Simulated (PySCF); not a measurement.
**Property calculation, with input and output: CsBr**

The run: property calculation of CsBr. Method and program: LC-wPBE/ANO-RCC-VDZ, RKS, sfX2C, C-PCM solvent water (PySCF 2.14.0).

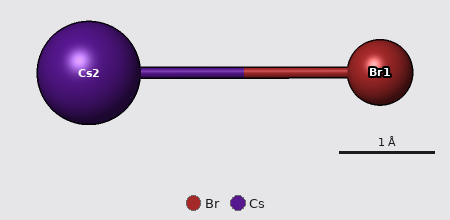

Figure 1. The input geometry (ball-and-stick view, seen on its broad side; atoms are numbered from 1 in the order of the input). Sticks mark near contacts. Bond lengths as drawn: Br–Cs 3.07 Å.

## Input file (job.py)
```python
# CsBr
from pyscf import gto, dft, solvent
from pyscf import df

mol = gto.M(
    atom='''
Br   0.000000   0.000000   0.000000
Cs   0.000000   0.000000   3.072251
''',
    cart=True,
    basis='ano-rcc-vdz',
    verbose=3,
    max_memory=1860,
)

myscf = dft.RKS(mol, xc='lc_wpbe')
myscf = myscf.x2c()
myscf = myscf.density_fit(auxbasis=df.aug_etb(mol, beta=2.0))
myscf = myscf.PCM()
myscf.with_solvent.method = 'C-PCM'
myscf.with_solvent.eps = 78.3553
myscf.conv_tol = 1e-08
myscf.diis_space = 4
myscf.kernel()

energy = myscf.e_tot
print('E(%s) = %.9f' % ('LC-WPBE', energy))
myscf.analyze()
quad = myscf.quad_moment()
```

Launch command:
```bash
OMP_NUM_THREADS=1 python job.py
```

## Output
```
WARN: PCM is an experimental feature. It is still in testing.
Features and APIs may be changed in the future.

LinAlgWarning: An ill-conditioned matrix detected: slice 0 has rcond = 5.383901380737372e-22.
converged SCF energy = -10391.7776716072
E(LC-WPBE) = -10391.777671607
**** MO energy ****
MO #1   energy= -1313.0305924403   occ= 2
MO #2   energy= -488.909179786266  occ= 2
MO #3   energy= -206.173126637907  occ= 2
MO #4   energy= -185.128368255518  occ= 2
MO #5   energy= -185.12836825551   occ= 2
MO #6   energy= -185.128193654468  occ= 2
MO #7   energy= -63.6886143361465  occ= 2
MO #8   energy= -56.1784358672184  occ= 2
MO #9   energy= -56.1784358671668  occ= 2
MO #10  energy= -56.1783737528683  occ= 2
MO #11  energy= -43.0692941237374  occ= 2
MO #12  energy= -36.2746673371747  occ= 2
MO #13  energy= -36.2746673371631  occ= 2
MO #14  energy= -36.2741477950417  occ= 2
MO #15  energy= -26.2200340112624  occ= 2
MO #16  energy= -26.2200340076716  occ= 2
MO #17  energy= -26.2196903471057  occ= 2
MO #18  energy= -26.2196903470862  occ= 2
MO #19  energy= -26.2195752125023  occ= 2
MO #20  energy= -8.81385858588953  occ= 2
MO #21  energy= -8.32880498949169  occ= 2
MO #22  energy= -6.43966645149713  occ= 2
MO #23  energy= -6.43890020108777  occ= 2
MO #24  energy= -6.43890020077082  occ= 2
MO #25  energy= -6.15246635683951  occ= 2
MO #26  energy= -6.15246635678351  occ= 2
MO #27  energy= -6.15084023189019  occ= 2
MO #28  energy= -2.94911079905429  occ= 2
MO #29  energy= -2.94911070257742  occ= 2
MO #30  energy= -2.94775940847115  occ= 2
MO #31  energy= -2.94775940846774  occ= 2
MO #32  energy= -2.94733937138274  occ= 2
MO #33  energy= -2.50652673135979  occ= 2
MO #34  energy= -2.50625437956311  occ= 2
MO #35  energy= -2.50625437935497  occ= 2
MO #36  energy= -2.50560145550473  occ= 2
MO #37  energy= -2.50556339748006  occ= 2
MO #38  energy= -1.21658959556345  occ= 2
MO #39  energy= -0.848474308810273 occ= 2
MO #40  energy= -0.675992294515996 occ= 2
MO #41  energy= -0.675992294504617 occ= 2
MO #42  energy= -0.67206756268874  occ= 2
MO #43  energy= -0.352008777192975 occ= 2
MO #44  energy= -0.349748379413804 occ= 2
MO #45  energy= -0.34974837935171  occ= 2
MO #46  energy= 0.0104836356400528 occ= 0
MO #47  energy= 0.0369577365065735 occ= 0
MO #48  energy= 0.0369577367895094 occ= 0
MO #49  energy= 0.0458580179993651 occ= 0
MO #50  energy= 0.400802994035541  occ= 0
MO #51  energy= 0.446948242799245  occ= 0
MO #52  energy= 0.446948242932291  occ= 0
MO #53  energy= 0.493108639795101  occ= 0
MO #54  energy= 0.560864067314285  occ= 0
MO #55  energy= 0.605525859538142  occ= 0
MO #56  energy= 0.605525859580693  occ= 0
MO #57  energy= 0.807697094725815  occ= 0
MO #58  energy= 4.39352991435405   occ= 0
MO #59  energy= 15.4425998283817   occ= 0
MO #60  energy= 203.157534917137   occ= 0
 ** Mulliken atomic charges  **
charge of    0Br =     -0.96913
charge of    1Cs =      0.96913
Dipole moment(X, Y, Z, Debye):  0.00000, -0.00000, 14.70589
Traceless quadrupole moment (Debye*A):
```

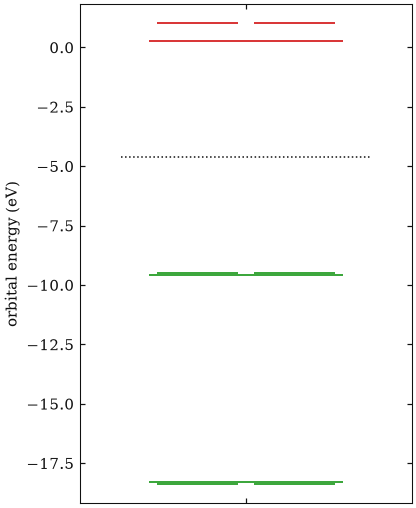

Figure 2. Orbital energies near the frontier; the dotted line parts filled from empty levels, and levels within 0.02 eV of each other stand side by side. Highest filled −9.52 eV, lowest empty 0.29 eV, 9.81 eV apart.

## Key numbers

| quantity | value |
| --- | --- |
| outcome | converged |
| total energy | −10391.777672 hartree |
| solvation energy | −0.038151 hartree |
| basis functions | 60 |
| HOMO | −9.52 eV |
| LUMO | 0.29 eV |
| dipole moment | 14.71 D |
| hardware | 1 thread of Arm Neoverse V1, 24 GiB of memory available, shared host |
| wall time | 18 s |
| peak memory | 0.28 GiB |

## Remarks

Settings chosen away from the usual ones: tied set to false; conv set to 1e-08; cart set to true; diis_space set to 4.
